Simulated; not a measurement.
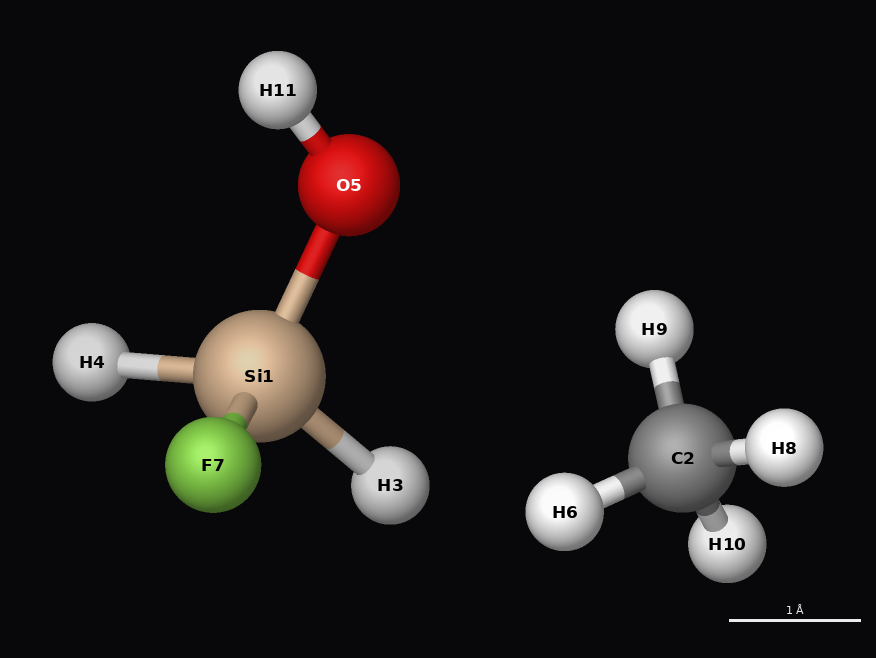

Computed geometry: PBE0-D4/def2-TZVP optimisation. No frequency run is at hand to confirm it as a minimum.

**What is the geometry at C2?**

C2 has 4 neighbours (H6 at 1.09, H8 at 1.09, H9 at 1.09, H10 at 1.09 Å); the arrangement is tetrahedral.

**How are the neighbours of atom 5 arranged?**

O5 has 2 neighbours (Si1 at 1.63, H11 at 0.96 Å); the arrangement is bent.

**How are the neighbours of atom 1 arranged?**

Si1 has 4 neighbours (H3 at 1.47, H4 at 1.48, O5 at 1.63, F7 at 1.60 Å); the arrangement is tetrahedral.

Run time: the PBE0-D4/def2-TZVP run behind this (11 atoms in its input) took 60 s of wall time on 4 threads of Arm Neoverse V2. The host was shared, and the program was a development build.
